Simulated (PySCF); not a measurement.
## Two runs on CH6Al2Cl2

System: CH6Al2Cl2, SMILES [CH3][AlH-]1[Cl+][AlH2-][Cl+]1.
Method of run A: TDDFT PBE0/6-31G*, vertical, gas phase, core orbitals frozen in the response (PySCF 2.14.0).

The geometry comes from this level: PBE0-D3(BJ)/def2-SVP. Text and figures count atoms from 1; the logs count them from 0 in places.

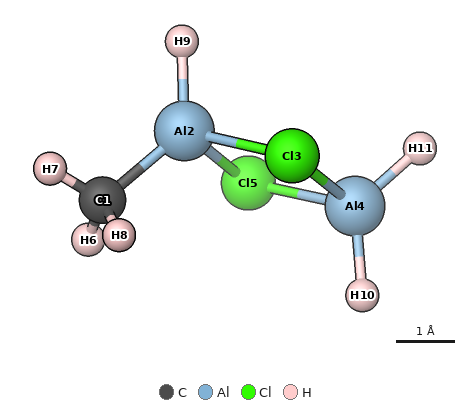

Figure 1. The structure (ball-and-stick view, seen at a tilt; atoms are numbered from 1 in the order of the input). Sticks mark near contacts. Bond lengths as drawn: Al–C 1.94 Å, Al–Cl 2.31 to 2.33 Å, Al–H 1.58 Å and C–H 1.10 Å.

### Input file, run A
```
{"job": {"kind": "uv", "xc": "PBE0", "basis": "6-31G*"}, "charge": 0, "multiplicity": 1}
C     -2.088027    -0.363395    -0.111325
Al    -0.604754     0.893525    -0.064352
Cl     0.929772     0.212043     1.553511
Al     2.452295    -0.363316    -0.086585
Cl     0.939224     0.286267    -1.704429
H     -2.120718    -0.901947    -1.072296
H     -3.054555     0.149519     0.018663
H     -1.997844    -1.119818     0.684704
H     -0.632718     2.470632    -0.017729
H      2.566283    -1.936210    -0.126881
H      3.631576     0.682766    -0.057432
```

The first line tells a small driver script what to run in PySCF; the rest is the geometry in Å.

Hardware: 1 CPU thread, shared host.

### Output (run A)
```
coarse grid: 11304 points
cycle   1  E = -1446.4801440624  dE =  3.843e-02  |g| = 4.157e-01  |ddm| = 2.733e+00
cycle   2  E = -1446.4771507336  dE =  2.993e-03  |g| = 4.277e-01  |ddm| = 8.623e-01
cycle   3  E = -1446.5294861977  dE = -5.234e-02  |g| = 3.733e-02  |ddm| = 4.376e-01
cycle   4  E = -1446.5298751316  dE = -3.889e-04  |g| = 1.304e-02  |ddm| = 5.700e-02
cycle   5  E = -1446.5299270131  dE = -5.188e-05  |g| = 1.718e-03  |ddm| = 1.801e-02
cycle   6  E = -1446.5299280984  dE = -1.085e-06  |g| = 1.696e-04  |ddm| = 2.798e-03
final grid: 90712 points
cycle   7  E = -1446.4716224786  dE = -8.659e-06  |g| = 4.817e-03  |ddm| = 1.400e-02
cycle   8  E = -1446.4716203910  dE =  2.088e-06  |g| = 5.644e-03  |ddm| = 9.637e-03
cycle   9  E = -1446.4716289840  dE = -8.593e-06  |g| = 2.724e-04  |ddm| = 4.913e-03
cycle  10  E = -1446.4716290074  dE = -2.337e-08  |g| = 4.844e-05  |ddm| = 4.530e-04
cycle  11  E = -1446.4716290081  dE = -6.694e-10  |g| = 1.022e-05  |ddm| = 6.850e-05
converged SCF energy = -1446.4716290081

Static polarisability (au): isotropic 74.261, principal 67.706 68.103 86.975

Singlet excitations
state   eV       nm        f      main configurations
  1   6.2757    197.6   0.00029   H->L 0.95
  2   6.7286    184.3   0.00002   H-1->L 0.92
  3   7.3117    169.6   0.00335   H->L+1 0.78, H-1->L+1 0.14
  4   7.4595    166.2   0.00003   H-2->L 0.97
  5   7.4672    166.0   0.00748   H->L+2 0.85
  6   7.8144    158.7   0.00020   H->L+3 0.90
  7   7.8398    158.1   0.00223   H-1->L+1 0.75, H->L+1 0.18
  8   8.0555    153.9   0.02034   H-3->L 0.97
  9   8.2460    150.4   0.09342   H->L+4 0.47, H-1->L+2 0.46
 10   8.3304    148.8   0.15615   H-1->L+2 0.41, H->L+4 0.36

Triplet excitations (Tamm-Dancoff, eV): 5.9998 6.3215 6.9632 7.0583
```

The input of run B differs as follows (lines with − go, lines with + come):
```diff
-"basis": "6-31G*"
+"basis": "def2-SVP"
```

Predict how the results change.

The total energy of run B is 244.8 kcal/mol higher, which measures the change of settings and not a stability. The LUMO goes from −0.67 to −0.62 eV. The dipole moment goes from 1.00 to 0.96 D. The lowest excitation goes from 6.28 to 6.33 eV. The strongest computed line goes from 8.33 to 8.40 eV (the strongest in each run, whichever transition that is). The number of SCF iterations is the same. The basis functions go from 98 to 116.

### Output (run B)
```
coarse grid: 11304 points
cycle   1  E = -1445.8723759144  dE = -1.392e-02  |g| = 4.009e-01  |ddm| = 3.078e+00
cycle   2  E = -1445.8698692897  dE =  2.507e-03  |g| = 4.122e-01  |ddm| = 8.663e-01
cycle   3  E = -1445.9179215697  dE = -4.805e-02  |g| = 3.881e-02  |ddm| = 4.578e-01
cycle   4  E = -1445.9183415981  dE = -4.200e-04  |g| = 1.363e-02  |ddm| = 6.173e-02
cycle   5  E = -1445.9183923843  dE = -5.079e-05  |g| = 2.106e-03  |ddm| = 1.741e-02
cycle   6  E = -1445.9183938650  dE = -1.481e-06  |g| = 2.604e-04  |ddm| = 2.999e-03
final grid: 90712 points
cycle   7  E = -1446.0814674477  dE = -1.021e-05  |g| = 4.692e-03  |ddm| = 1.256e-02
cycle   8  E = -1446.0814653816  dE =  2.066e-06  |g| = 5.447e-03  |ddm| = 9.830e-03
cycle   9  E = -1446.0814734031  dE = -8.021e-06  |g| = 2.955e-04  |ddm| = 5.246e-03
cycle  10  E = -1446.0814734268  dE = -2.375e-08  |g| = 3.442e-05  |ddm| = 4.381e-04
cycle  11  E = -1446.0814734271  dE = -3.033e-10  |g| = 1.245e-05  |ddm| = 5.622e-05
converged SCF energy = -1446.0814734271

Static polarisability (au): isotropic 75.573, principal 65.816 71.168 89.736

Singlet excitations
state   eV       nm        f      main configurations
  1   6.3338    195.8   0.00043   H->L 0.96
  2   6.7635    183.3   0.00010   H-1->L 0.92
  3   7.4398    166.6   0.00425   H->L+1 0.84, H-1->L+1 0.08
  4   7.4864    165.6   0.00001   H-2->L 0.98
  5   7.6154    162.8   0.01293   H->L+2 0.76, H-1->L+1 0.17
  6   8.0030    154.9   0.00018   H->L+3 0.92
  7   8.0068    154.8   0.00354   H-1->L+1 0.67, H->L+1 0.13, H->L+2 0.10
  8   8.1003    153.1   0.01945   H-3->L 0.97
  9   8.3202    149.0   0.03442   H-1->L+2 0.59, H->L+4 0.30
 10   8.3951    147.7   0.21776   H->L+4 0.46, H-1->L+2 0.23, H-1->L+4 0.10

Triplet excitations (Tamm-Dancoff, eV): 6.0259 6.3357 7.0361 7.1145
```

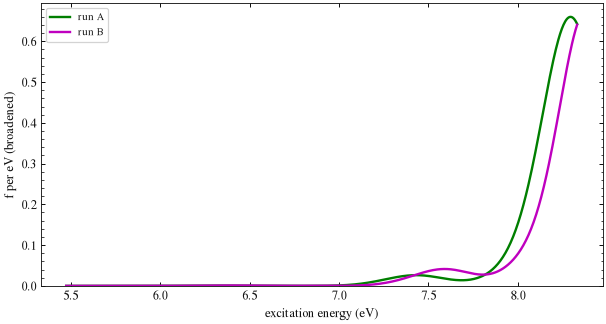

Figure 2. Absorption of the two runs from their computed states, each broadened by a Gaussian of 0.35 eV full width; the range ends where the shorter list of states ends.

### The two runs side by side

| quantity | run A | run B |
| --- | --- | --- |
| outcome | converged | converged |
| total energy (hartree) | −1446.471629 | −1446.081473 |
| HOMO (eV) | −8.15 | −8.18 |
| LUMO (eV) | −0.67 | −0.62 |
| dipole moment (D) | 1.00 | 0.96 |
| lowest excitation (eV) | 6.28 | 6.33 |
| SCF iterations | 11 | 11 |
| strongest computed line (eV) | 8.33 | 8.40 |
| basis functions | 98 | 116 |
| wall time (shared host) | 8.1 s | 9.9 s |
